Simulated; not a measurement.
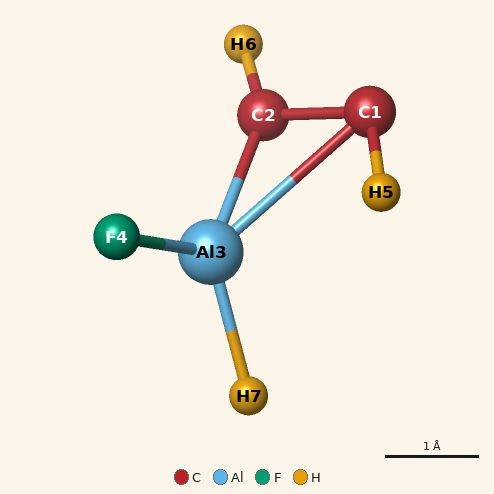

Atoms carry their numbers in the input. Charge −1, singlet. Computed geometry: PBE-D4/def2-SVPD optimisation. No frequency run is at hand to confirm it as a minimum.

What are the angles C2–C1–Al3, C2–C1–H5, Al3–C1–H5, C1–C2–Al3, C1–C2–H6, Al3–C2–H6, C1–Al3–C2, C1–Al3–F4, C1–Al3–H7, C2–Al3–F4, C2–Al3–H7, F4–Al3–H7?

```json
{"angle": "C2–C1–Al3", "degrees": "55.1"}
{"angle": "C2–C1–H5", "degrees": "115.3"}
{"angle": "Al3–C1–H5", "degrees": "60.4"}
{"angle": "C1–C2–Al3", "degrees": "88.4"}
{"angle": "C1–C2–H6", "degrees": "121.6"}
{"angle": "Al3–C2–H6", "degrees": "149.7"}
{"angle": "C1–Al3–C2", "degrees": "36.5"}
{"angle": "C1–Al3–F4", "degrees": "118.2"}
{"angle": "C1–Al3–H7", "degrees": "115.5"}
{"angle": "C2–Al3–F4", "degrees": "123.0"}
{"angle": "C2–Al3–H7", "degrees": "128.4"}
{"angle": "F4–Al3–H7", "degrees": "108.4"}
```

Time and hardware: the run behind this (7 atoms in its input) took 13 s of wall time on 2 threads of Arm Neoverse V2. Launch command: `dft run in.yaml --threads 2 --pin off --events-out ev --progress --plain --max-ram 4352MiB`. The host was shared, and the program was a development build.
